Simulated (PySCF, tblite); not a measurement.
# C4H5F: bond homolysis, part 3 of 3

tblite 0.8.0 and PySCF 2.14.0. Atoms count from 0. Earlier steps stand in the parts before.

### Step 17. Geometry optimisation with GFN2-xTB

This step treats C₄H₄F radical, labelled `F[C]=C1CC1` (the label fixes atoms and charge, not where charge and spin sit).

What the job is given:

```
{"job": {"kind": "relax", "xc": "GFN2-xTB", "basis": "xTB"}, "charge": 0, "multiplicity": 2}
F      2.545200     0.564400     0.392800
C      1.615900    -0.310600    -0.039600
C      0.349800    -0.081100    -0.008200
C     -1.022400    -0.536900    -0.314800
C     -0.774000     0.836000     0.284700
H     -1.470100    -1.307300     0.359800
H     -1.340700    -0.624100    -1.349900
H     -0.907500     1.709900    -0.382800
H     -1.028100     1.019000     1.318500
```

Standard output:

```text
step      E/eV     max force
  0    -412.86034    1.205
  1    -412.92418    0.874
  2    -412.94663    0.861
  3    -412.95756    0.354
  4    -412.96064    0.234
  5    -412.96592    0.205
  6    -412.96854    0.189
  7    -412.97071    0.124
  8    -412.97267    0.127
  9    -412.97542    0.195
 10    -412.97866    0.228
 11    -412.98181    0.172
 12    -412.98429    0.157
 13    -412.98635    0.165
 14    -412.98799    0.126
 15    -412.98901    0.103
 16    -412.98955    0.073
 17    -412.98980    0.048
 18    -412.98990    0.032
 19    -412.98995    0.021
 20    -412.98999    0.021
 21    -412.99001    0.014
 22    -412.99002    0.011
 23    -412.99003    0.007
```

Along the way:

```csv
step,energy from step 0 (eV),largest force (eV/Å)
0,0.0000,1.2055
1,-0.0638,0.8744
2,-0.0863,0.8609
3,-0.0972,0.3544
4,-0.1003,0.2340
5,-0.1056,0.2047
6,-0.1082,0.1890
7,-0.1104,0.1242
8,-0.1123,0.1268
9,-0.1151,0.1946
10,-0.1183,0.2280
11,-0.1215,0.1721
12,-0.1239,0.1570
13,-0.1260,0.1650
14,-0.1277,0.1260
15,-0.1287,0.1030
16,-0.1292,0.0730
17,-0.1295,0.0480
18,-0.1296,0.0318
19,-0.1296,0.0206
20,-0.1296,0.0209
21,-0.1297,0.0140
22,-0.1297,0.0106
23,-0.1297,0.0073
```

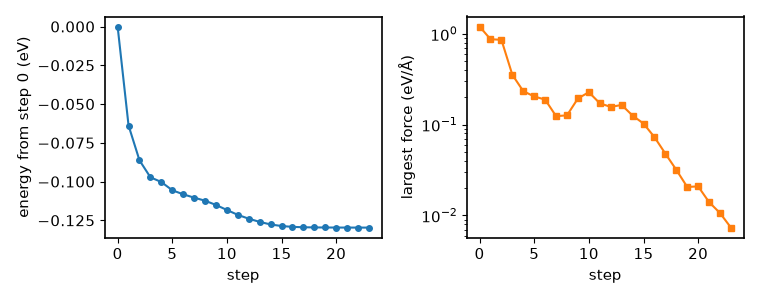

Energy and force, step by step.

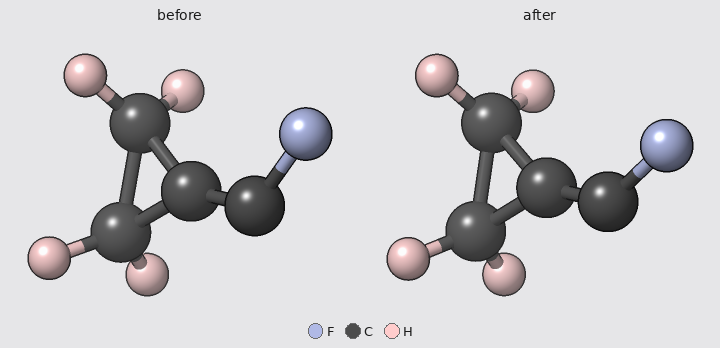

The geometry before (left) and after (right).

Distances of close pairs at the start and the end, largest changes first:

```csv
bond,before (Å),after (Å),change (Å)
C3–H5,1.118,1.081,-0.037
C2–C4,1.480,1.510,+0.030
C4–H7,1.108,1.080,-0.028
F0–C1,1.348,1.325,-0.022
C3–C4,1.519,1.500,-0.018
C1–C2,1.287,1.272,-0.015
C2–C3,1.478,1.472,-0.006
C3–H6,1.086,1.081,-0.005
```

The next job starts from the end point, and lists it.

### Step 18. Harmonic vibrations with GFN2-xTB

What the job is given:

```
{"job": {"kind": "ir", "xc": "GFN2-xTB", "basis": "xTB"}, "charge": 0, "multiplicity": 2}
F      2.681168     0.416363     0.340113
C      1.593796    -0.257933    -0.005167
C      0.343080    -0.025175     0.001169
C     -1.009166    -0.526146    -0.294544
C     -0.854233     0.854011     0.273476
H     -1.406444    -1.303336     0.343138
H     -1.290272    -0.625103    -1.333667
H     -0.987170     1.707923    -0.373704
H     -1.102727     1.028503     1.309568
```

Standard output:

```text
mode    cm-1     km/mol
  1     174.4      0.17
  2     231.0      0.03
  3     299.2      1.09
  4     487.7      0.64
  5     740.3     37.00
  6     782.3      1.07
  7     843.6      0.01
  8     878.2     15.61
  9     996.8      0.53
 10    1006.4      8.13
 11    1051.5     21.71
 12    1096.3     48.62
 13    1125.5      0.02
 14    1261.8    142.13
 15    1407.5      0.27
 16    1445.6      6.89
 17    1940.3    140.07
 18    3068.7     12.82
 19    3073.3      5.23
 20    3079.3     17.05
 21    3097.4     30.79
ZPE 167.999  H(298)-E 183.835  G(298)-E 92.891 kJ/mol  S 305.03 J/(mol K)
```

The strongest bands and the atoms that carry them (share of the mass-weighted mode):

```csv
cm⁻¹,km/mol,atoms
740,37.0,"C1 33 %, C4 31 %, C3 11 %"
878,15.6,"C2 37 %, C3 26 %, C4 22 %"
1052,21.7,"H5 36 %, H6 36 %, C3 11 %"
1096,48.6,"C3 28 %, C4 19 %, F0 15 %, C1 14 %"
1262,142.1,"C1 25 %, C3 20 %, C4 11 %, C2 11 %"
1940,140.1,"C2 53 %, C1 44 %"
3079,17.1,"H8 44 %, H7 44 %"
3097,30.8,"H8 38 %, H7 37 %"
```

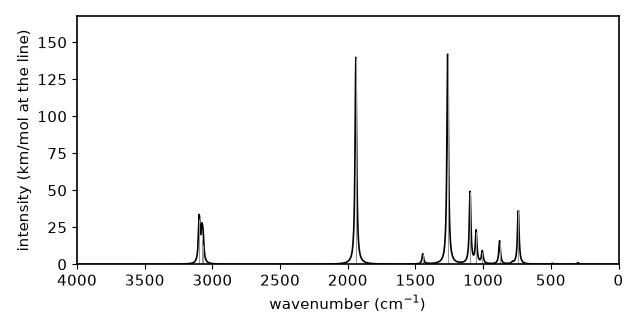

The infrared spectrum from these modes, unscaled. Lines are broadened to a width of 14 cm⁻¹ (Lorentzian).

### Step 19. Geometry optimisation at PBE0-D3(BJ)/def2-SVP

This step treats C₄H₄F radical, labelled `F[C]=C1CC1` (the label fixes atoms and charge, not where charge and spin sit).

The job, as its differences from that of step 18:

```diff
@@ -1,2 +1,2 @@
-{"job": {"kind": "ir", "xc": "GFN2-xTB", "basis": "xTB"}, "charge": 0, "multiplicity": 2}
+{"job": {"xc": "PBE0", "basis": "def2-SVP", "d3": "d3bj", "grid": 1, "kind": "geom"}, "charge": 0, "multiplicity": 2}
 F      2.681168     0.416363     0.340113
```

Standard output:

```text
step   0  E = -254.04888140  max force = 0.052430
step   1  E = -254.04979322  max force = 0.019669
step   2  E = -254.05168100  max force = 0.013040
step   3  E = -254.05143488  max force = 0.014278
step   4  E = -254.05184094  max force = 0.003318
step   5  E = -254.05178664  max force = 0.005349
step   6  E = -254.05186853  max force = 0.000822
step   7  E = -254.05188263  max force = 0.000386
optimisation converged
```

It took 25 s on 1 thread of Arm Neoverse V2, shared host.

The steps of the relaxation: (the energy doesn't fall at every step)

```csv
step,energy from step 0 (eV),largest force component (eV/Å)
0,0.0000,2.6961
1,-0.0248,1.0114
2,-0.0762,0.6705
3,-0.0695,0.7342
4,-0.0805,0.1706
5,-0.0791,0.2751
6,-0.0813,0.0423
7,-0.0817,0.0198
```

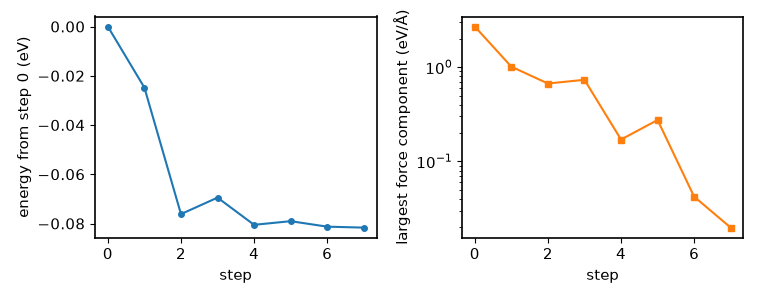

Energy and largest force along the relaxation.

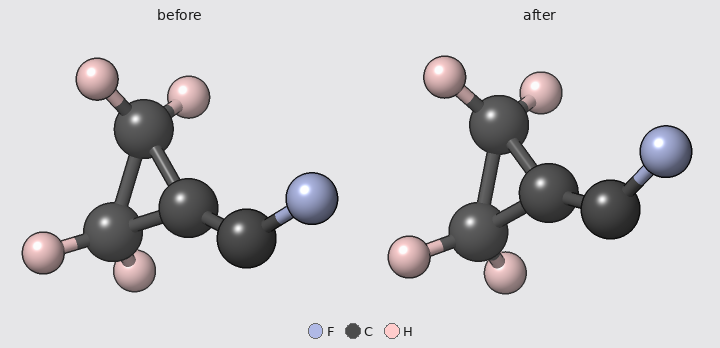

Before and after, at one scale.

Distances of close pairs at the start and the end, largest changes first:

```csv
bond,before (Å),after (Å),change (Å)
C2–C4,1.510,1.478,-0.032
C1–C2,1.272,1.303,+0.030
F0–C1,1.325,1.304,-0.021
C4–H8,1.080,1.095,+0.016
C4–H7,1.080,1.095,+0.016
C3–H5,1.081,1.095,+0.015
C3–H6,1.081,1.095,+0.014
C3–C4,1.500,1.514,+0.014
```

The end geometry stands in the next job.

```csv
at the end point,value
point group (found at 0.08 Å tolerance),Cs
"rotational constants (GHz, main isotopes)","18.369, 3.066, 2.724"
dipole moment (D),1.65
⟨S²⟩,0.765
```

### Step 20. Harmonic vibrations (C₄H₄F radical, F[C]=C1CC1): PBE0-D3(BJ)/def2-SVP

What the job is given:

```
{"job": {"xc": "PBE0", "basis": "def2-SVP", "d3": "d3bj", "grid": 2, "kind": "hessian"}, "charge": 0, "multiplicity": 2}
F      2.520836     0.821887     0.605664
C      1.650622    -0.033684     0.145811
C      0.353728     0.026667     0.040785
C     -0.891762    -0.626617    -0.370941
C     -0.913064     0.764250     0.227957
H     -1.266020    -1.454529     0.241062
H     -1.091912    -0.728039    -1.443180
H     -1.111100     1.613470    -0.434700
H     -1.286970     0.885566     1.250288
```

Standard output:

```text
coarse grid: 7912 points
cycle   1  E = -253.9746931371  dE =  7.718e-01  |g| = 3.009e-01  |ddm| = 2.406e+00
cycle   2  E = -253.9377299831  dE =  3.696e-02  |g| = 4.232e-01  |ddm| = 7.120e-01
cycle   3  E = -254.0128118149  dE = -7.508e-02  |g| = 6.711e-02  |ddm| = 4.032e-01
cycle   4  E = -254.0150803221  dE = -2.269e-03  |g| = 3.250e-02  |ddm| = 1.231e-01
cycle   5  E = -254.0155945024  dE = -5.142e-04  |g| = 1.028e-02  |ddm| = 4.198e-02
cycle   6  E = -254.0157056846  dE = -1.112e-04  |g| = 4.693e-03  |ddm| = 2.146e-02
cycle   7  E = -254.0157411762  dE = -3.549e-05  |g| = 2.307e-03  |ddm| = 1.084e-02
cycle   8  E = -254.0157619074  dE = -2.073e-05  |g| = 1.364e-03  |ddm| = 1.070e-02
cycle   9  E = -254.0157670916  dE = -5.184e-06  |g| = 5.730e-04  |ddm| = 5.869e-03
final grid: 77928 points
cycle  10  E = -254.0518431271  dE = -1.586e-05  |g| = 3.801e-03  |ddm| = 1.279e-02
cycle  11  E = -254.0518355417  dE =  7.585e-06  |g| = 5.625e-03  |ddm| = 8.599e-03
cycle  12  E = -254.0518502615  dE = -1.472e-05  |g| = 8.514e-04  |ddm| = 5.834e-03
cycle  13  E = -254.0518506454  dE = -3.839e-07  |g| = 1.521e-04  |ddm| = 1.129e-03
cycle  14  E = -254.0518506783  dE = -3.292e-08  |g| = 1.200e-04  |ddm| = 3.305e-04
cycle  15  E = -254.0518507025  dE = -2.426e-08  |g| = 5.165e-05  |ddm| = 2.997e-04
cycle  16  E = -254.0518507130  dE = -1.044e-08  |g| = 2.980e-05  |ddm| = 2.735e-04
cycle  17  E = -254.0518507147  dE = -1.752e-09  |g| = 1.169e-05  |ddm| = 1.100e-04
cycle  18  E = -254.0518507150  dE = -2.527e-10  |g| = 2.463e-06  |ddm| = 4.474e-05
cycle  19  E = -254.0518507150  dE = -1.779e-11  |g| = 6.774e-07  |ddm| = 1.257e-05
converged SCF energy = -254.0518507150

mode    cm-1
  1     185.9
  2     207.6
  3     369.6
  4     543.7
  5     774.5
  6     790.6
  7     867.3
  8    1003.1
  9    1036.5
 10    1060.5
 11    1071.4
 12    1083.8
 13    1159.6
 14    1297.9
 15    1421.4
 16    1465.6
 17    1919.7
 18    3130.9
 19    3134.1
 20    3223.5
 21    3233.8
ZPE 173.345  H(298)-E 188.749  G(298)-E 98.526 kJ/mol  S 302.61 J/(mol K)
```

Run time: 2.5 min. Hardware: 1 thread of Arm Neoverse V2, shared host; peak memory 1.5 GiB.

Zero-point energy 173.34 kJ/mol (xTB gave 168.00).

### Step 21. Single point (C4H4F radical, F[C]=C1CC1): M06-2X/def2-TZVP

Geometry: PBE0-D3(BJ)/def2-SVP.

The job, as its differences from that of step 20:

```diff
@@ -1,2 +1,2 @@
-{"job": {"xc": "PBE0", "basis": "def2-SVP", "d3": "d3bj", "grid": 2, "kind": "hessian"}, "charge": 0, "multiplicity": 2}
+{"job": {"kind": "sp", "xc": "M06-2X", "basis": "def2-TZVP", "grid": 3}, "charge": 0, "multiplicity": 2}
 F      2.520836     0.821887     0.605664
```

Standard output:

```text
coarse grid: 35912 points
cycle   1  E = -254.4683146464  dE =  1.006e+00  |g| = 2.940e-01  |ddm| = 1.926e+00
cycle   2  E = -254.4737764784  dE = -5.462e-03  |g| = 3.070e-01  |ddm| = 5.169e-01
cycle   3  E = -254.5076116591  dE = -3.384e-02  |g| = 5.672e-02  |ddm| = 2.248e-01
cycle   4  E = -254.5096048119  dE = -1.993e-03  |g| = 2.489e-02  |ddm| = 9.810e-02
cycle   5  E = -254.5100827345  dE = -4.779e-04  |g| = 1.351e-02  |ddm| = 3.239e-02
cycle   6  E = -254.5103083865  dE = -2.257e-04  |g| = 5.021e-03  |ddm| = 3.144e-02
cycle   7  E = -254.5103626055  dE = -5.422e-05  |g| = 2.839e-03  |ddm| = 1.596e-02
cycle   8  E = -254.5103748110  dE = -1.221e-05  |g| = 9.615e-04  |ddm| = 5.776e-03
cycle   9  E = -254.5103782284  dE = -3.417e-06  |g| = 4.076e-04  |ddm| = 3.647e-03
final grid: 109968 points
cycle  10  E = -254.5111717117  dE = -6.659e-06  |g| = 1.187e-03  |ddm| = 1.651e-02
cycle  11  E = -254.5111718156  dE = -1.039e-07  |g| = 1.218e-03  |ddm| = 1.943e-03
cycle  12  E = -254.5111723632  dE = -5.476e-07  |g| = 2.054e-04  |ddm| = 8.761e-04
cycle  13  E = -254.5111724159  dE = -5.272e-08  |g| = 1.251e-04  |ddm| = 3.683e-04
cycle  14  E = -254.5111724399  dE = -2.395e-08  |g| = 6.334e-05  |ddm| = 2.199e-04
cycle  15  E = -254.5111724511  dE = -1.118e-08  |g| = 4.004e-05  |ddm| = 1.885e-04
cycle  16  E = -254.5111724547  dE = -3.613e-09  |g| = 7.472e-06  |ddm| = 1.367e-04
converged SCF energy = -254.5111724547
```

Wall time 28 s (1 thread of Arm Neoverse V2, shared host); peak memory 0.83 GiB.

### Step 22. Bond homolysis: M06-2X/def2-TZVP

This step combines the energies above: geometries from PBE0-D3(BJ)/def2-SVP, zero-point and thermal terms from PBE0-D3(BJ)/def2-SVP.

What the job is given:

```
{"job": {"kind": "bd", "cap": 8, "geom": {"xc": "PBE0", "basis": "def2-SVP", "d3": "d3bj", "grid": 1}, "hess": 1, "level": {"xc": "M06-2X", "basis": "def2-TZVP", "grid": 3}}, "charge": 0, "multiplicity": 1}
F      2.528935     0.570477     0.398032
C      1.626641    -0.319284    -0.016561
C      0.332390    -0.073521    -0.011423
C     -1.019901    -0.551537    -0.294202
C     -0.770808     0.839792     0.273324
H      2.077917    -1.256762    -0.355174
H     -1.459117    -1.305548     0.368562
H     -1.341088    -0.629970    -1.338920
H     -0.918994     1.700894    -0.387811
H     -1.037149     1.025816     1.319740
```

Output (the driver's rows laid out field by field):

```text
homolysis bond by bond, M06-2X/def2-TZVP // PBE0-D3(BJ)/def2-SVP

row 1
  atoms                   0 1
  elements                F C
  length                  1.3333
  fragments               formula F, charge 0, multiplicity 2, smiles [F], kept yes, pieces 1; formula C4H5, charge 0, multiplicity 2, smiles [CH]=C1CC1, kept yes, pieces 1, point_group Cs, largest_spin C 0.984
  electronic              518.08
  zero_kelvin             500.6
  enthalpy                505.03
  free_energy             462.26

row 2
  atoms                   3 6
  elements                C H
  length                  1.0958
  fragments               formula C4H4F, charge 0, multiplicity 2, smiles F/C=C1/[CH]C1, kept yes, pieces 1, point_group Cs, largest_spin C 0.644; formula H, charge 0, multiplicity 2, smiles [H], kept yes, pieces 1
  electronic              439.72
  zero_kelvin             401.71
  enthalpy                408.5
  free_energy             371.87

row 3
  atoms                   1 5
  elements                C H
  length                  1.0942
  fragments               formula C4H4F, charge 0, multiplicity 2, smiles F[C]=C1CC1, kept yes, pieces 1, point_group Cs, largest_spin C 0.927; formula H, charge 0, multiplicity 2, smiles [H], kept yes, pieces 1
  electronic              486.36
  zero_kelvin             453.38
  enthalpy                459.52
  free_energy             423.75
```

It took 11 min on 1 thread of Arm Neoverse V2, shared host; peak memory 0.83 GiB.

Some single points behind these values are not shown above.

Dissociation energies (kJ/mol, gas phase, 298 K for the thermal columns):

```csv
bond,fragments,electronic,enthalpy,free energy
F0–C1,[F] + [CH]=C1CC1,518.1,505.0,462.3
C3–H6,F/C=C1/[CH]C1 + [H],439.7,408.5,371.9
C1–H5,F[C]=C1CC1 + [H],486.4,459.5,423.8
```

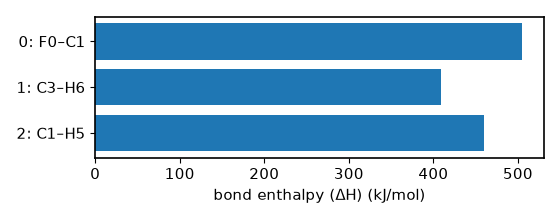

Dissociation energies, as enthalpies.

### Step 23. What came out

What follows sums up all 3 parts.

```
                                    quantity                  value
   strongest single infrared mode (GFN2-xTB)   1278 cm⁻¹, 61 km/mol
                zero-point energy (GFN2-xTB)          48.0 kcal/mol
                                 point group                     Cs
        rotational constants (main isotopes)  15.92, 3.17, 2.74 GHz
       surface potential, least and greatest     -0.93 V and 1.06 V
bond enthalpy (ΔH), F0–C1 (M06-2X/def2-TZVP)           505.0 kJ/mol
bond enthalpy (ΔH), C3–H6 (M06-2X/def2-TZVP)           408.5 kJ/mol
bond enthalpy (ΔH), C1–H5 (M06-2X/def2-TZVP)           459.5 kJ/mol
```

**Reading.** All 24 modes are real, so the xTB geometry is a minimum. The strongest single mode, at 1278 cm⁻¹, moves mainly H5. Unscaled tight-binding wavenumbers are off by several per cent, some by more. Its intensities can rank the bands wrongly. Relaxing lowered the energy by 0.036 eV in 5 steps; the close pair that moved most is F0–C1, from 1.354 to 1.333 Å (PBE0/def2-SVP). At M06-2X/def2-TZVP the bond enthalpy (ΔH) runs from 408.5 kJ/mol (C3–H6) to 505.0 kJ/mol (F0–C1).
